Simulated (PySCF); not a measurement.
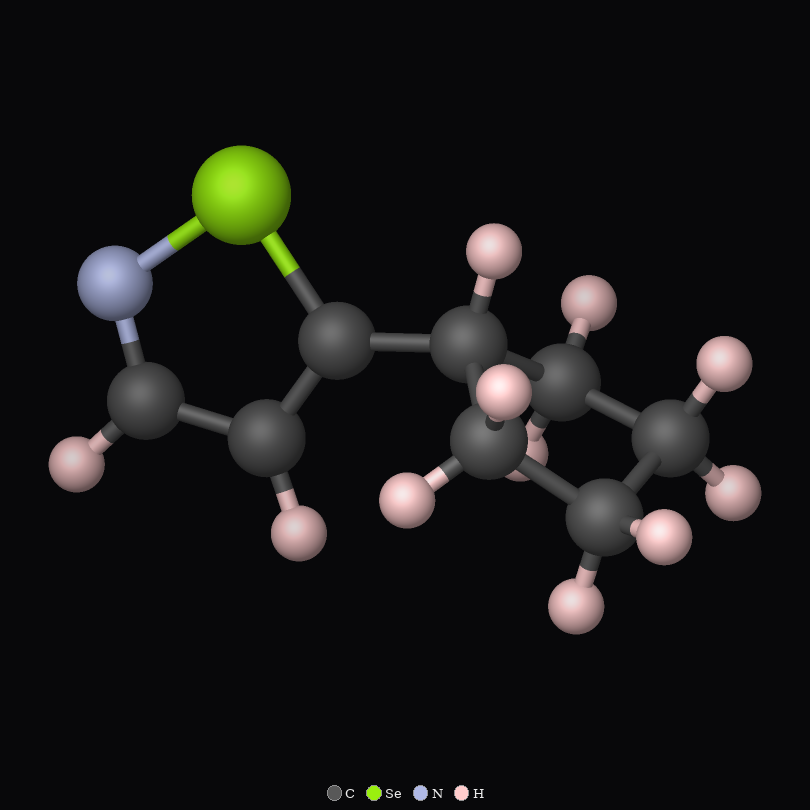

A ball-and-stick model of a molecule.

The computed structure is the end point of a GFN2-xTB optimisation. No frequency run is at hand to confirm it as a minimum.

What is the molecular formula?

C₈H₁₁NSe, 21 atoms: 8 carbon, 11 hydrogen, 1 nitrogen and 1 selenium.

Count the bonded pairs by element.

11 C–H, 8 C–C, 1 C–Se, 1 N–Se, 1 C–N.

Describe its rings.

Independent rings (smallest set): 2 of 5 members, 1 of them aromatic.

Write the SMILES.

c1cc(C2CCCC2)[se]n1

The parts below concern this one geometry. Atoms keep their numbers from picture to picture.

### Geometry

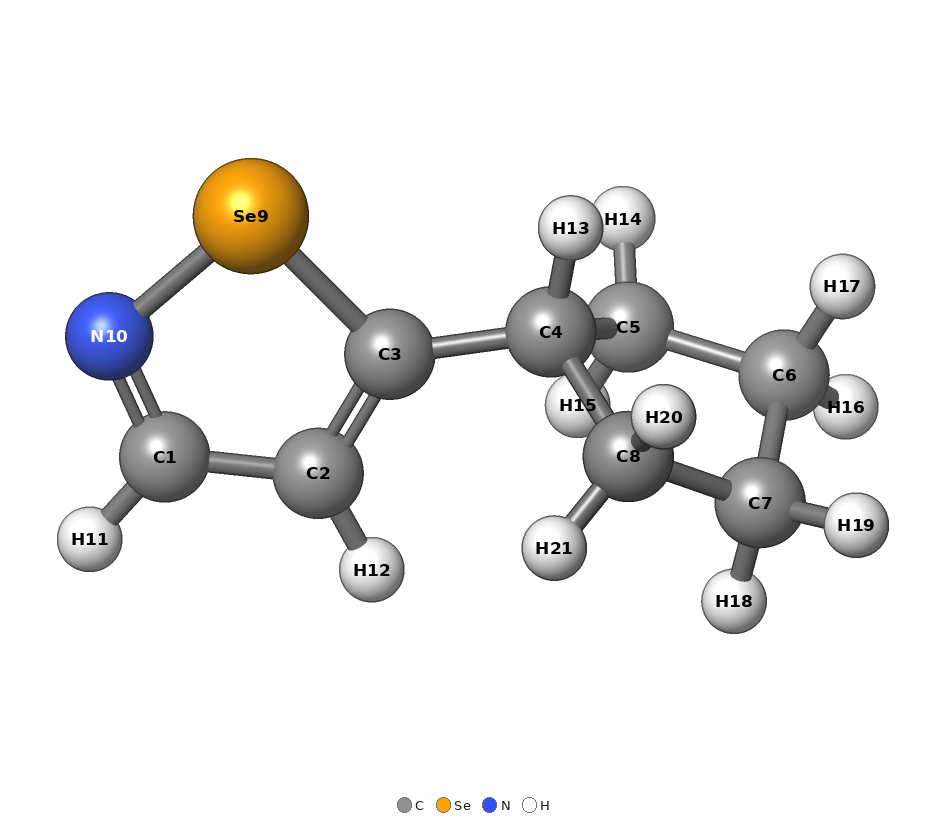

Atoms carry their numbers in the input. No frequency run is at hand to confirm it as a minimum.

What are the angles C1–C2–H12, C1–N10–Se9, C2–C3–C4, C3–C4–H13, C4–C8–C7, C4–C8–H20, C4–C8–H21, C6–C5–H14, C6–C7–C8, C7–C8–H20, C8–C7–H19, N10–C1–H11?

| angle | degrees |
| --- | --- |
| C1–C2–H12 | 123.1 |
| C1–N10–Se9 | 110.5 |
| C2–C3–C4 | 127.8 |
| C3–C4–H13 | 108.8 |
| C4–C8–C7 | 106.3 |
| C4–C8–H20 | 109.8 |
| C4–C8–H21 | 111.0 |
| C6–C5–H14 | 113.2 |
| C6–C7–C8 | 104.7 |
| C7–C8–H20 | 111.0 |
| C8–C7–H19 | 112.0 |
| N10–C1–H11 | 117.6 |

### Quadrupole coupling

No frequency run is at hand to confirm it as a minimum. Electric field gradients from the ground-state density, PBE0/pcSseg-1 (PySCF 2.14.0), non-relativistic apart from any core potentials.

Give the largest field-gradient component, the quadrupole coupling constant and the asymmetry for 14N at N10 (Q = 20.44 mb), 2H at H11 (Q = 2.86 mb), 2H at H12 (Q = 2.86 mb), 2H at H13 (Q = 2.86 mb), 2H at H14 (Q = 2.86 mb).

| atom | V_zz (a.u.) | e²qQ/h (MHz) | η |
| --- | --- | --- | --- |
| N10 | −0.935 | −4.49 | 0.39 |
| H11 | 0.328 | 0.220 | 0.06 |
| H12 | 0.339 | 0.228 | 0.07 |
| H13 | 0.295 | 0.198 | 0.04 |
| H14 | 0.311 | 0.209 | 0.01 |

### Electronic properties

No frequency run is at hand to confirm it as a minimum. Properties computed with PBE0/pcSseg-1, gas phase (PySCF 2.14.0).

Computed properties:

- dipole moment: 3.28 D
- HOMO energy (Kohn–Sham orbital): −7.13 eV
- LUMO energy (Kohn–Sham orbital): −0.90 eV
- HOMO–LUMO gap: 6.23 eV

### Ring current

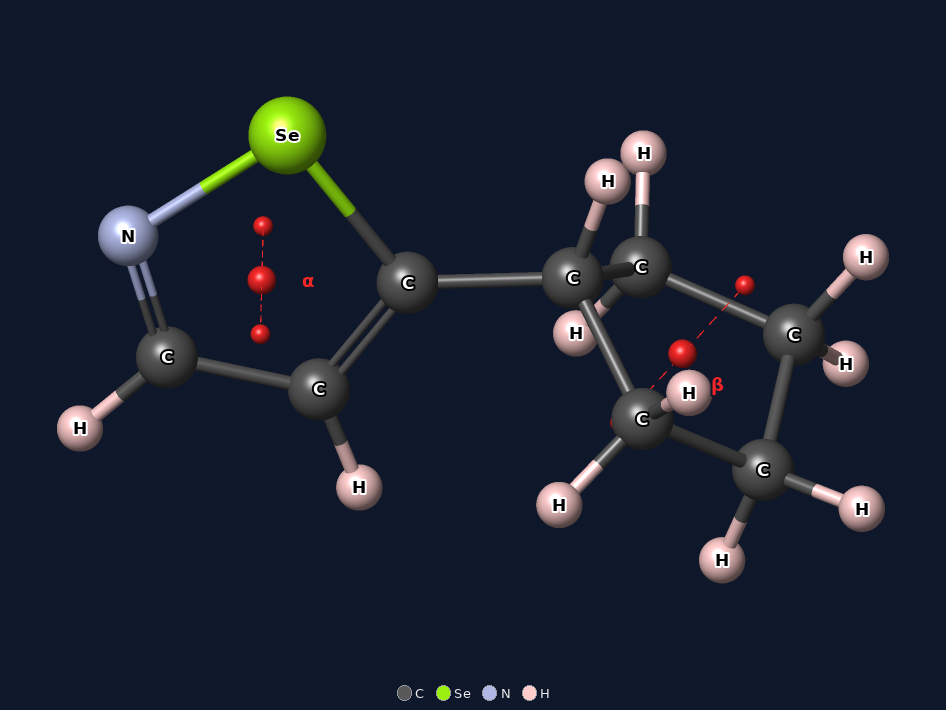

The small points mark where nucleus-independent chemical shifts (NICS) were computed: at the centre of each lettered ring and 1 Å above and below it. No frequency run is at hand to confirm it as a minimum. Method: GIAO PBE0/pcSseg-1 NMR shielding, non-relativistic, gas phase (PySCF 2.14.0).

Give NICS(0), NICS(1) and the out-of-plane component NICS(1)zz for each ring (means of the two sides).

```csv
ring,members,NICS(0),NICS(1),NICS(1)zz
α,C3NSe,−11.8,−10.9,−25.0
β,C5,−4.6,−3.2,−3.5
```

Values in ppm.

What do the values say about the ring currents?

Ring α: diatropic, as in an aromatic ring. Ring β: weak, as in a non-aromatic ring. NICS is one index among several.

The geometry is semi-empirical. Around Se such bond lengths and angles can be off by a tenth of an ångström or more and by several degrees, and values that hang on the shape move with them.

Run time: the PBE0/pcSseg-1 NMR shielding run behind this (21 atoms in its input) took 66 s (wall time) on one thread (processor not recorded).
